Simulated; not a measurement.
# A two-dimensional sheet of GaN of the honeycomb type: buckling against lattice constant, part 2 of 4

How does the energy of a two-dimensional sheet of GaN of the honeycomb type (2 atoms in the cell) change over two coordinates at once? A grid of runs gives the map.

DFT LDA, scalar-relativistic, plane waves, PAW. The steps go on from the part before.

**3. A loose first relaxation**

File input.yaml:

```yaml
crystal:
  lattice:
    - [3.2753186105, 0.0, 0.0]
    - [-1.6376593052, 2.8365091221, 0.0]
    - [0.0, 0.0, 28.0]
  atoms:
    - { symbol: Ga, position: [0.3333333333, 0.6666666667, 0.5068928571] }
    - { symbol: "N", position: [0.6666666667, 0.3333333333, 0.4931071429] }
  periodic: [true, true, false]
basis:
  ecutwfc: 420
kpoints:
  mp_grid: { grid: [9, 9, 1] }
hamiltonian:
  xc: lda
scf:
  occupations: { method: gaussian, width: 0.1 }
output:
  forces: true
  stress: true
  eigenvalues: true
relax:
  adjacent_minimum: "off"
  f_tol: 0.05
  max_steps: 80
  cell: { stress_2d_tol: 0.02 }
```

The run is started by

```console
$ dft run input.yaml --threads 4 --pin off --max-ram 12288MiB --backend cpu --events-out ev --progress --plain --runs-dir out
```

Output:

```text
Warning: RAYON_NUM_THREADS=4 ignored (pool sized by the plan → 4); use --threads N
Engine: dft, x86_64-unknown-linux-gnu
Pseudopotentials: kind: paw
Pseudopotential: Ga, paw, valence charge 13, recommended cutoff 420 eV (normal), Ga.paw
Pseudopotential: N, paw, valence charge 5, recommended cutoff 420 eV (normal), N.paw
Functional definition: SPW92
  exchange = slater_x
  correlation = pw_c
Crystal: 2 atoms, lattice volume = 260.133 Å³
Basis set: ecut = 420 eV, 5169 PW (Γ)
Bands: 13, of which v1, the nominal top of the filled ones, is band 9 counted from 1 (8 counted from 0)
Symmetry: 6 space group operations
Space group: P3m1 (ITA 156), of the structure as read, at distance tolerance 6.4e-5 Å
k-points: 12 of 81 (time reversal used)
Non-local potential: Ga, projectors of the file, l = 0: 2, l = 1: 2, l = 2: 3, l = 3: 1
Non-local potential: N, projectors of the file, l = 0: 2, l = 1: 2, l = 2: 1
PAW form: soft (Blöchl's): semilocal exchange-correlation on the pseudo side does not see the compensation charge
PAW frozen core: Ga, regenerated for the run's functional, and the local potential with it (the file was generated under x = pbe(κ = 0.804, μ = 0.2195149727645171), c = pbe(β = 0.06672455060314922))
PAW frozen core: N, regenerated for the run's functional, and the local potential with it (the file was generated under x = pbe(κ = 0.804, μ = 0.2195149727645171), c = pbe(β = 0.06672455060314922))
PAW one-centre angular grid: Ga, 590 points (default); XC on 64 Gauss nodes
PAW one-centre angular grid: N, 110 points (default); XC on 64 Gauss nodes
Initial density: superposition of atomic densities (neutral atoms: chi_scale 0, normalization atom), corrected by the library's trained network
Initial wavefunctions: pseudopotential atomic-orbital guess
Functional: x = slater, c = lda
SCF iter   1: F=—  HF=-4080.589501 eV  |F-HF|=—  |Δ(HF+E_count)|=         —  Δρ=4.26e-3  dr2=5.50e-2  ethr=1.77e-3  ⟨swp⟩=8.1  Hψ=1137  notcnv=0
preconditioner: auto → none  [insulator: Δε(μ)=1.643 eV  Ē_g=15.474 eV  σ=0.100 eV  W_gap=1.00  n_scr=14 (ndim 8)  ℏωp=9.8 eV  f_vac=0.841  D(μ)=0.00/eV (n_scr^D=0)  ε∞_Penn≈1.4]
SCF iter   2: F=—  HF=-4080.592361 eV  |F-HF|=—  |Δ(HF+E_count)|=   2.86e-3  Δρ=3.86e-3  dr2=5.95e-2  ethr=3.05e-4  ⟨swp⟩=2.7  Hψ=376  notcnv=0
SCF iter   3: F=—  HF=-4080.581939 eV  |F-HF|=—  |Δ(HF+E_count)|=   1.04e-2  Δρ=8.78e-4  dr2=2.94e-3  ethr=3.05e-4  ⟨swp⟩=2.8  Hψ=253  notcnv=0
SCF iter   4: F=—  HF=-4080.582282 eV  |F-HF|=—  |Δ(HF+E_count)|=   3.43e-4  Δρ=4.00e-4  dr2=2.36e-4  ethr=1.63e-5  ⟨swp⟩=2.9  Hψ=261  notcnv=0
SCF iter   5: F=—  HF=-4080.582640 eV  |F-HF|=—  |Δ(HF+E_count)|=   3.58e-4  Δρ=8.24e-5  dr2=1.14e-5  ethr=1.31e-6  ⟨swp⟩=2.8  Hψ=289  notcnv=0
SCF iter   6: F=—  HF=-4080.582667 eV  |F-HF|=—  |Δ(HF+E_count)|=   2.71e-5  Δρ=1.87e-5  dr2=8.89e-7  ethr=6.33e-8  ⟨swp⟩=2.8  Hψ=346  notcnv=0
iter 7 did not close the SCF: its close was put off until two iterations running show no level that it waits for move by more than its bar (scf_convergence_deferred on its scf_iter line)
SCF iter   7: F=-4080.582670 eV  HF=-4080.582670 eV  |F-HF|=1.22e-7  |Δ(HF+E_count)|=   3.23e-6  Δρ=4.84e-6  dr2=5.13e-8  ethr=5.56e-10  ⟨swp⟩=15.0  Hψ=1120  notcnv=0
iter 8 did not close the SCF: its close was put off until two iterations running show no level that it waits for move by more than its bar (scf_convergence_deferred on its scf_iter line)
SCF iter   8: F=-4080.582670 eV  HF=-4080.582670 eV  |F-HF|=2.59e-9  |Δ(HF+E_count)|=   1.31e-7  Δρ=9.91e-7  dr2=4.76e-9  ethr=2.85e-10  ⟨swp⟩=5.1  Hψ=777  notcnv=0
SCF iter   9: F=-4080.582670 eV  HF=-4080.582670 eV  |F-HF|=3.41e-11  |Δ(HF+E_count)|=  2.02e-10  Δρ=2.30e-7  dr2=1.47e-10  ethr=2.65e-11  ⟨swp⟩=2.1  Hψ=498  notcnv=0
SCF 1 converged in 9 iterations: F = -4080.582670 eV  dr2 = 1.47e-10
relax step   1: F+E_penalty+E_count = -4080.58267042 eV  Δ(F+E_penalty+E_count) = +0.000e0 eV  max|allowed force component| = 1.894e0 eV/Å  Δτ_max = 0.0000 Å  P = -6.995 N/m  Ω = 260.133 Å³  fix = [c, alpha, beta]  reactions: c +0.000 N/m  (9 SCF iters, dr2 threshold 1.00e-7 eV, accepted)
Crystal: 2 atoms, lattice volume = 257.697 Å³
Basis set: ecut = 420 eV, 5133 PW (Γ)
Initial density: handed on by an earlier stage of this run
Initial wavefunctions: those handed on with the density
iter 1 solved again at ethr=1.10e-3 eV; its pass at ethr=3.10e-3 eV (dr2=1.97e-1 eV) is discarded
SCF iter   1: F=—  HF=-4080.979898 eV  |F-HF|=—  |Δ(HF+E_count)|=         —  Δρ=8.35e-3  dr2=2.01e-1  ethr=1.10e-3  ⟨swp⟩=1.4  Hψ=1268  notcnv=0
preconditioner: auto → none  [insulator: Δε(μ)=1.918 eV  Ē_g=15.951 eV  σ=0.100 eV  W_gap=1.00  n_scr=14 (ndim 8)  ℏωp=9.8 eV  f_vac=0.839  D(μ)=0.00/eV (n_scr^D=0)  ε∞_Penn≈1.4]
SCF iter   2: F=—  HF=-4080.931383 eV  |F-HF|=—  |Δ(HF+E_count)|=   4.85e-2  Δρ=4.50e-3  dr2=5.45e-2  ethr=1.10e-3  ⟨swp⟩=3.8  Hψ=539  notcnv=0
SCF iter   3: F=—  HF=-4080.916595 eV  |F-HF|=—  |Δ(HF+E_count)|=   1.48e-2  Δρ=1.57e-3  dr2=1.82e-3  ethr=3.03e-4  ⟨swp⟩=3.0  Hψ=336  notcnv=0
SCF iter   4: F=—  HF=-4080.916449 eV  |F-HF|=—  |Δ(HF+E_count)|=   1.46e-4  Δρ=5.15e-4  dr2=1.02e-3  ethr=1.01e-5  ⟨swp⟩=2.7  Hψ=313  notcnv=0
SCF iter   5: F=—  HF=-4080.916246 eV  |F-HF|=—  |Δ(HF+E_count)|=   2.03e-4  Δρ=1.92e-4  dr2=3.41e-5  ethr=5.69e-6  ⟨swp⟩=2.9  Hψ=278  notcnv=0
SCF iter   6: F=—  HF=-4080.916266 eV  |F-HF|=—  |Δ(HF+E_count)|=   1.96e-5  Δρ=6.51e-5  dr2=4.52e-6  ethr=1.89e-7  ⟨swp⟩=2.6  Hψ=286  notcnv=0
SCF iter   7: F=-4080.916268 eV  HF=-4080.916268 eV  |F-HF|=1.49e-8  |Δ(HF+E_count)|=   2.07e-6  Δρ=1.03e-5  dr2=1.23e-7  ethr=1.11e-9  ⟨swp⟩=9.7  Hψ=1183  notcnv=0
SCF 2 converged in 7 iterations: F = -4080.916268 eV  dr2 = 1.23e-7
relax step   2: F+E_penalty+E_count = -4080.91626760 eV  Δ(F+E_penalty+E_count) = -3.336e-1 eV  max|allowed force component| = 7.342e-1 eV/Å  Δτ_max = 0.1142 Å  P = -6.155 N/m  Ω = 257.697 Å³  energy of the carried Pulay correction = +7.787e-4 eV  fix = [c, alpha, beta]  reactions: c -0.000 N/m  (7 SCF iters, dr2 threshold 2.00e-7 eV, accepted)
Crystal: 2 atoms, lattice volume = 238.301 Å³
Basis set: ecut = 420 eV, 4629 PW (Γ)
iter 1 solved again at ethr=1.71e-3 eV; its pass at ethr=3.10e-3 eV (dr2=3.08e-1 eV) is discarded
SCF iter   1: F=—  HF=-4081.183420 eV  |F-HF|=—  |Δ(HF+E_count)|=         —  Δρ=1.01e-2  dr2=3.10e-1  ethr=1.71e-3  ⟨swp⟩=1.3  Hψ=1217  notcnv=0
preconditioner: auto → none  [insulator: Δε(μ)=2.817 eV  Ē_g=16.604 eV  σ=0.100 eV  W_gap=1.00  n_scr=14 (ndim 8)  ℏωp=10.2 eV  f_vac=0.839  D(μ)=0.00/eV (n_scr^D=0)  ε∞_Penn≈1.4]
SCF iter   2: F=—  HF=-4081.125964 eV  |F-HF|=—  |Δ(HF+E_count)|=   5.75e-2  Δρ=7.05e-3  dr2=1.19e-1  ethr=1.71e-3  ⟨swp⟩=4.7  Hψ=608  notcnv=0
SCF iter   3: F=—  HF=-4081.094254 eV  |F-HF|=—  |Δ(HF+E_count)|=   3.17e-2  Δρ=1.49e-3  dr2=2.06e-3  ethr=6.59e-4  ⟨swp⟩=3.8  Hψ=382  notcnv=0
SCF iter   4: F=—  HF=-4081.093498 eV  |F-HF|=—  |Δ(HF+E_count)|=   7.56e-4  Δρ=2.29e-4  dr2=6.56e-5  ethr=1.15e-5  ⟨swp⟩=3.5  Hψ=398  notcnv=0
SCF iter   5: F=—  HF=-4081.093465 eV  |F-HF|=—  |Δ(HF+E_count)|=   3.27e-5  Δρ=9.72e-5  dr2=1.25e-5  ethr=3.64e-7  ⟨swp⟩=2.5  Hψ=285  notcnv=0
SCF iter   6: F=—  HF=-4081.093469 eV  |F-HF|=—  |Δ(HF+E_count)|=   4.09e-6  Δρ=2.91e-5  dr2=8.32e-6  ethr=6.96e-8  ⟨swp⟩=2.8  Hψ=294  notcnv=0
SCF iter   7: F=—  HF=-4081.093468 eV  |F-HF|=—  |Δ(HF+E_count)|=   1.42e-6  Δρ=1.50e-5  dr2=8.72e-7  ethr=4.62e-8  ⟨swp⟩=3.3  Hψ=282  notcnv=0
SCF iter   8: F=-4081.093468 eV  HF=-4081.093468 eV  |F-HF|=1.41e-8  |Δ(HF+E_count)|=   2.37e-7  Δρ=3.85e-6  dr2=3.19e-8  ethr=1.11e-9  ⟨swp⟩=11.5  Hψ=1066  notcnv=0
SCF 3 converged in 8 iterations: F = -4081.093468 eV  dr2 = 3.19e-8
relax step   3: F+E_penalty+E_count = -4081.09346757 eV  Δ(F+E_penalty+E_count) = -1.772e-1 eV  max|allowed force component| = 7.018e-2 eV/Å  Δτ_max = 0.0701 Å  P = +1.471 N/m  Ω = 238.301 Å³  energy of the carried Pulay correction = +7.249e-3 eV  fix = [c, alpha, beta]  reactions: c +0.000 N/m  (8 SCF iters, dr2 threshold 2.00e-7 eV, accepted)
Crystal: 2 atoms, lattice volume = 241.375 Å³
Basis set: ecut = 420 eV, 4665 PW (Γ)
iter 1 solved again at ethr=4.10e-5 eV; its pass at ethr=3.10e-3 eV (dr2=7.38e-3 eV) is discarded
SCF iter   1: F=—  HF=-4081.100124 eV  |F-HF|=—  |Δ(HF+E_count)|=         —  Δρ=1.50e-3  dr2=7.39e-3  ethr=4.10e-5  ⟨swp⟩=1.8  Hψ=1016  notcnv=0
preconditioner: auto → none  [insulator: Δε(μ)=2.408 eV  Ē_g=16.281 eV  σ=0.100 eV  W_gap=1.00  n_scr=14 (ndim 8)  ℏωp=10.1 eV  f_vac=0.843  D(μ)=0.00/eV (n_scr^D=0)  ε∞_Penn≈1.4]
SCF iter   2: F=—  HF=-4081.098904 eV  |F-HF|=—  |Δ(HF+E_count)|=   1.22e-3  Δρ=1.16e-3  dr2=3.40e-3  ethr=4.10e-5  ⟨swp⟩=2.6  Hψ=309  notcnv=0
SCF iter   3: F=—  HF=-4081.098033 eV  |F-HF|=—  |Δ(HF+E_count)|=   8.71e-4  Δρ=2.40e-4  dr2=5.85e-5  ethr=1.89e-5  ⟨swp⟩=2.8  Hψ=235  notcnv=0
SCF iter   4: F=—  HF=-4081.098016 eV  |F-HF|=—  |Δ(HF+E_count)|=   1.72e-5  Δρ=3.71e-5  dr2=1.70e-6  ethr=3.25e-7  ⟨swp⟩=3.0  Hψ=327  notcnv=0
SCF iter   5: F=—  HF=-4081.098015 eV  |F-HF|=—  |Δ(HF+E_count)|=   1.25e-6  Δρ=1.45e-5  dr2=2.13e-7  ethr=1.11e-9  ⟨swp⟩=12.5  Hψ=1139  notcnv=0
SCF iter   6: F=-4081.098015 eV  HF=-4081.098015 eV  |F-HF|=4.38e-8  |Δ(HF+E_count)|=   6.63e-8  Δρ=3.01e-6  dr2=5.48e-8  ethr=1.11e-9  ⟨swp⟩=6.5  Hψ=783  notcnv=0
SCF 4 converged in 6 iterations: F = -4081.098015 eV  dr2 = 5.48e-8
relax step   4: F+E_penalty+E_count = -4081.09801497 eV  Δ(F+E_penalty+E_count) = -4.547e-3 eV  max|allowed force component| = 9.906e-4 eV/Å  Δτ_max = 0.0086 Å  P = +0.003 N/m  Ω = 241.375 Å³  energy of the carried Pulay correction = +6.191e-3 eV  fix = [c, alpha, beta]  reactions: c +0.000 N/m  (6 SCF iters, dr2 threshold 2.00e-7 eV, accepted)
Initial wavefunctions: pseudopotential atomic-orbital guess (no wavefunctions were taken with the density)
iter 1 solved again at ethr=7.48e-8 eV; its pass at ethr=3.10e-3 eV (dr2=1.35e-5 eV) is discarded
SCF iter   1: F=—  HF=-4081.093821 eV  |F-HF|=—  |Δ(HF+E_count)|=         —  Δρ=1.22e-4  dr2=5.65e-6  ethr=7.48e-8  ⟨swp⟩=5.2  Hψ=1820  notcnv=0
preconditioner: auto → none  [insulator: Δε(μ)=2.449 eV  Ē_g=16.322 eV  σ=0.100 eV  W_gap=1.00  n_scr=14 (ndim 8)  ℏωp=10.1 eV  f_vac=0.842  D(μ)=0.00/eV (n_scr^D=0)  ε∞_Penn≈1.4]
SCF iter   2: F=—  HF=-4081.093824 eV  |F-HF|=—  |Δ(HF+E_count)|=   2.39e-6  Δρ=6.25e-5  dr2=2.88e-6  ethr=3.14e-8  ⟨swp⟩=2.2  Hψ=263  notcnv=0
SCF iter   3: F=—  HF=-4081.093825 eV  |F-HF|=—  |Δ(HF+E_count)|=   8.51e-7  Δρ=3.17e-5  dr2=1.01e-6  ethr=1.60e-8  ⟨swp⟩=3.5  Hψ=311  notcnv=0
SCF iter   4: F=—  HF=-4081.093824 eV  |F-HF|=—  |Δ(HF+E_count)|=   3.88e-7  Δρ=2.93e-6  dr2=6.88e-9  ethr=5.62e-9  ⟨swp⟩=2.7  Hψ=267  notcnv=0
SCF iter   5: F=—  HF=-4081.093824 eV  |F-HF|=—  |Δ(HF+E_count)|=   2.04e-9  Δρ=8.94e-7  dr2=6.79e-10  ethr=3.82e-11  ⟨swp⟩=3.7  Hψ=359  notcnv=0
SCF iter   6: F=—  HF=-4081.093824 eV  |F-HF|=—  |Δ(HF+E_count)|=  9.73e-11  Δρ=1.67e-7  dr2=7.59e-11  ethr=3.77e-12  ⟨swp⟩=3.0  Hψ=286  notcnv=0
SCF iter   7: F=—  HF=-4081.093824 eV  |F-HF|=—  |Δ(HF+E_count)|=  2.86e-11  Δρ=5.81e-8  dr2=3.70e-12  ethr=1.00e-12  ⟨swp⟩=2.5  Hψ=206  notcnv=0
SCF iter   8: F=-4081.093824 eV  HF=-4081.093824 eV  |F-HF|=1.46e-11  |Δ(HF+E_count)|=  1.36e-11  Δρ=1.18e-8  dr2=1.44e-13  ethr=1.00e-12  ⟨swp⟩=10.2  Hψ=996  notcnv=0
SCF 5 converged in 8 iterations: F = -4081.093824 eV  dr2 = 1.44e-13
relax step   5: F+E_penalty+E_count = -4081.09382413 eV  Δ(F+E_penalty+E_count) = +4.191e-3 eV  max|allowed force component| = 1.202e-3 eV/Å  Δτ_max = 0.0000 Å  P = -0.081 N/m  Ω = 241.375 Å³  fix = [c, alpha, beta]  reactions: c -0.000 N/m  stress off target by 8.06e-2 N/m on what of the cell is left free  SCF on the basis re-selected at this cell (its energy is not comparable with the rows above)  (8 SCF iters)
basis re-selected at this cell: Δ(F+E_penalty+E_count) = +4.191e-3 eV, ΔP = -0.084 N/m vs the last step (what re-selecting the basis moved, of the pressure what is left beyond the Pulay correction that the steps carried, after the strain that the cell walked since its last selection, with what the two solves' SCF thresholds leave and, on support functions, any second-order correction that the steps lacked; it is no measure of the basis error at this ecutwfc). This SCF's stress stands 8.06e-2 N/m from its target on what of the cell is left free (relax.cell.stress_2d_tol is 2.00e-2 N/m) and its largest allowed force component is 1.20e-3 eV/Å (relax.f_tol is 5.00e-2 eV/Å): not within both, so this SCF does not close the relaxation
Crystal: 2 atoms, lattice volume = 241.205 Å³
iter 1 solved again at ethr=1.03e-7 eV; its pass at ethr=3.10e-3 eV (dr2=1.85e-5 eV) is discarded
SCF iter   1: F=—  HF=-4081.093901 eV  |F-HF|=—  |Δ(HF+E_count)|=         —  Δρ=7.84e-5  dr2=1.89e-5  ethr=1.03e-7  ⟨swp⟩=2.6  Hψ=961  notcnv=0
preconditioner: auto → none  [insulator: Δε(μ)=2.458 eV  Ē_g=16.326 eV  σ=0.100 eV  W_gap=1.00  n_scr=14 (ndim 8)  ℏωp=10.1 eV  f_vac=0.842  D(μ)=0.00/eV (n_scr^D=0)  ε∞_Penn≈1.4]
SCF iter   2: F=—  HF=-4081.093898 eV  |F-HF|=—  |Δ(HF+E_count)|=   2.55e-6  Δρ=6.27e-5  dr2=8.81e-6  ethr=1.03e-7  ⟨swp⟩=2.1  Hψ=265  notcnv=0
SCF iter   3: F=—  HF=-4081.093897 eV  |F-HF|=—  |Δ(HF+E_count)|=   1.24e-6  Δρ=1.06e-5  dr2=1.37e-7  ethr=4.89e-8  ⟨swp⟩=3.2  Hψ=235  notcnv=0
SCF iter   4: F=-4081.093897 eV  HF=-4081.093897 eV  |F-HF|=2.19e-8  |Δ(HF+E_count)|=   6.49e-8  Δρ=2.65e-6  dr2=1.23e-8  ethr=8.37e-11  ⟨swp⟩=8.7  Hψ=973  notcnv=0
SCF 6 converged in 4 iterations: F = -4081.093897 eV  dr2 = 1.23e-8
relax step   6: F+E_penalty+E_count = -4081.09389672 eV  Δ(F+E_penalty+E_count) = -7.260e-5 eV  max|allowed force component| = 4.910e-5 eV/Å  Δτ_max = 0.0001 Å  P = -0.002 N/m  Ω = 241.205 Å³  energy of the carried Pulay correction = +5.674e-5 eV  fix = [c, alpha, beta]  reactions: c -0.000 N/m  (4 SCF iters, dr2 threshold 1.51e-8 eV, accepted)
iter 1 solved again at ethr=8.37e-8 eV; its pass at ethr=3.10e-3 eV (dr2=1.51e-5 eV) is discarded
SCF iter   1: F=—  HF=-4081.093880 eV  |F-HF|=—  |Δ(HF+E_count)|=         —  Δρ=2.68e-6  dr2=1.07e-8  ethr=8.37e-8  ⟨swp⟩=5.5  Hψ=1829  notcnv=0
preconditioner: auto → none  [insulator: Δε(μ)=2.455 eV  Ē_g=16.323 eV  σ=0.100 eV  W_gap=1.00  n_scr=14 (ndim 8)  ℏωp=10.1 eV  f_vac=0.842  D(μ)=0.00/eV (n_scr^D=0)  ε∞_Penn≈1.4]
SCF iter   2: F=—  HF=-4081.093879 eV  |F-HF|=—  |Δ(HF+E_count)|=   1.12e-6  Δρ=1.32e-6  dr2=4.03e-9  ethr=5.95e-11  ⟨swp⟩=3.7  Hψ=392  notcnv=0
SCF iter   3: F=—  HF=-4081.093879 eV  |F-HF|=—  |Δ(HF+E_count)|=   1.26e-9  Δρ=5.93e-7  dr2=3.49e-10  ethr=2.24e-11  ⟨swp⟩=2.2  Hψ=258  notcnv=0
SCF iter   4: F=—  HF=-4081.093879 eV  |F-HF|=—  |Δ(HF+E_count)|=  2.14e-11  Δρ=2.12e-7  dr2=1.09e-10  ethr=1.94e-12  ⟨swp⟩=3.2  Hψ=311  notcnv=0
SCF iter   5: F=—  HF=-4081.093879 eV  |F-HF|=—  |Δ(HF+E_count)|=  9.55e-12  Δρ=4.71e-8  dr2=4.18e-12  ethr=1.00e-12  ⟨swp⟩=2.6  Hψ=246  notcnv=0
SCF iter   6: F=-4081.093879 eV  HF=-4081.093879 eV  |F-HF|=1.27e-11  |Δ(HF+E_count)|=  1.73e-11  Δρ=9.44e-9  dr2=9.24e-14  ethr=1.00e-12  ⟨swp⟩=10.7  Hψ=997  notcnv=0
SCF 7 converged in 6 iterations: F = -4081.093879 eV  dr2 = 9.24e-14
relax step   7: F+E_penalty+E_count = -4081.09387881 eV  Δ(F+E_penalty+E_count) = +1.791e-5 eV  max|allowed force component| = 6.564e-5 eV/Å  Δτ_max = 0.0000 Å  P = -0.003 N/m  Ω = 241.205 Å³  fix = [c, alpha, beta]  reactions: c -0.000 N/m  stress off target by 2.96e-3 N/m on what of the cell is left free  SCF on the basis re-selected at this cell (its energy is not comparable with the rows above)  (6 SCF iters)
basis re-selected at this cell: Δ(F+E_penalty+E_count) = +1.791e-5 eV, ΔP = -0.001 N/m vs the last step (what re-selecting the basis moved, of the pressure what is left beyond the Pulay correction that the steps carried, after the strain that the cell walked since its last selection, with what the two solves' SCF thresholds leave and, on support functions, any second-order correction that the steps lacked; it is no measure of the basis error at this ecutwfc). This SCF's stress stands 2.96e-3 N/m from its target on what of the cell is left free (relax.cell.stress_2d_tol is 2.00e-2 N/m) and its largest allowed force component is 6.56e-5 eV/Å (relax.f_tol is 5.00e-2 eV/Å): within both
SCF converged after 6 iterations
Free energy (F): -4081.093879 eV
Harris-Foulkes:  -4081.093879 eV  (|F-HF|=1.27e-11)
Internal energy: -4081.093879 eV  (E = F + TS)
E sigma→0 (E₀):  -4081.093879 eV
Fermi energy:    -4.399876 eV
--- Per-component energies (eV) ---
  E_band       = -276.183672
  E_kinetic    = 245.867094
  E_local      = -24034.894495  (includes V_loc(G=0)·N_el)
  E_nonlocal   = 476.307421
  E_hartree    = 11803.353594
  E_xc         = -126.980012
  E_vxc        = -132.975446  (∫ρ·V_xc dr)
  E_paw        = -2032.998536  (= ΣΔE_a)
  E_vpaw       = -437.195329  (= ΣTr[D̂ρ^β])
  E_aug_tail   = -0.000101  (compensation charges beyond the density's cutoff)
  E_ewald      = 9586.442632
  E_core_change = 1.808524  (= ΣΔE_core)
  E_smearing   = -0.000000  (= −TS)
  E_closure    = -0.000000  (closes the sum)
  Σ components = -4081.093879   (vs F -4081.093879, Δ=0.00e0)
--- Forces (eV/Å), atoms counted from 1 ---
  atom   1  Ga    -0.00000000    -0.00000000    -0.00006571
  atom   2  N      0.00000000     0.00000000     0.00006556
  max |Σ_I F_I| component: 1.49e-7 eV/Å
--- 2D stress c σ (N/m, compression-positive) ---
       -0.002965      -0.000000       0.000000
       -0.000000      -0.002965      -0.000000
        0.000000      -0.000000      -0.000000
  P = ½ c Tr σ = -0.0030 N/m
--- Band table (eV; the first three rows and the last of 12) ---
  k-point 0: bands = ["-21.0654", "-19.1262", "-19.1262", "-18.7832", "-18.7832", "-18.0449", "-8.4181", "-5.8423", "-5.8423", "-3.1736", "-0.6067 (-0.6071°)", "-0.1181", "0.3397"]
  k-point 1: bands = ["-20.9646", "-19.1262", "-19.0867", "-18.8009", "-18.7857", "-17.9798", "-8.2103", "-6.8437", "-6.1099", "-2.5091", "-0.4523 (-0.4525°)", "0.1914", "0.5640"]
  k-point 2: bands = ["-20.7259", "-19.1034", "-18.9839", "-18.8446", "-18.7920", "-17.7607", "-8.6696", "-7.6271", "-6.7267", "-1.4926", "-0.1547 (-0.1547°)", "0.9743", "1.2193"]
  k-point 11: bands = ["-20.2839", "-19.0225", "-18.9060", "-18.8449", "-18.7741", "-16.3494", "-11.3411", "-10.1372", "-5.6289", "-0.5289", "2.0535", "3.2689", "3.8479"]
  ° read free of the cell's end (the report's vacuum.weakly_bound_levels)
--- Relaxed structure (5 steps of the walk, 5 accepted, 2 SCFs on fresh bases) ---
  F+E_penalty+E_count = -4081.09387881 eV   max|allowed force component| = 6.564e-5 eV/Å   (the final SCF, on the basis selected at the relaxed cell)
  cell:  # Å, volume = 241.2053 Å³
    - [3.1539085160889195, -2.779744310188906e-11, 1.9101310211620687e-127]
    - [-1.5769542580203864, 2.731364896158985, -3.812429289405463e-127]
    - [1.6329302566482897e-126, -2.8205862333740124e-126, 28.0]
  atoms:
    - { symbol: Ga, position: [0.33333333333333326, 0.6666666666666667, 0.5000002835929253] }
    - { symbol: N, position: [0.6666666666666666, 0.33333333333333326, 0.49999971640707486] }
```

It took 4 s on 4 threads of AMD EPYC 9R45 (Zen 5), shared host; peak memory 0.54 GiB.

The steps of the relaxation:

| step | energy from step 1 (eV/cell) | largest force component (eV/Å) | pressure (GPa) | volume (Å³) |
| --- | --- | --- | --- | --- |
| 1 | 0.0000 | 1.8941 | n/a | 260.13 |
| 2 | -0.3336 | 0.7342 | n/a | 257.70 |
| 3 | -0.5108 | 0.0702 | n/a | 238.30 |
| 4 | -0.5153 | 0.0010 | n/a | 241.37 |
| 5 | -0.5112 | 0.0012 | n/a | 241.37 |
| 6 | -0.5112 | 0.0000 | n/a | 241.21 |
| 7 | -0.5112 | 0.0001 | n/a | 241.21 |

Step 1 is the start. Steps 5, 7 each repeat the geometry before them on a plane-wave basis chosen anew, so the energy can jump there without any move.

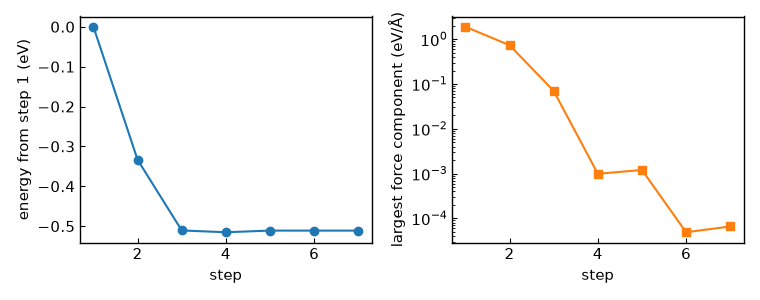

Energy and largest force along the relaxation.

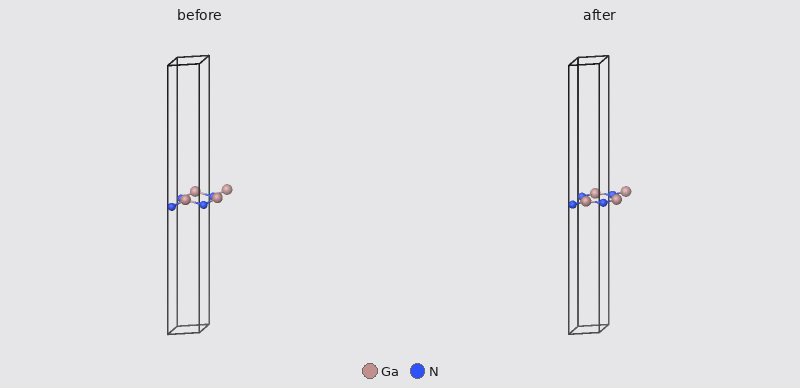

The structure before (left) and after (right) the relaxation, drawn at the same scale.

|  | before | after | change |
| --- | --- | --- | --- |
| a (Å) | 3.275 | 3.154 | -3.7 % |
| b (Å) | 3.275 | 3.154 | -3.7 % |
| shortest distance (Å) | 1.930 | 1.821 | -5.7 % |
| space group (0.01 Å) | P3m1 | P-6m2 | changed |

(Part 2 of 4 ends here.)
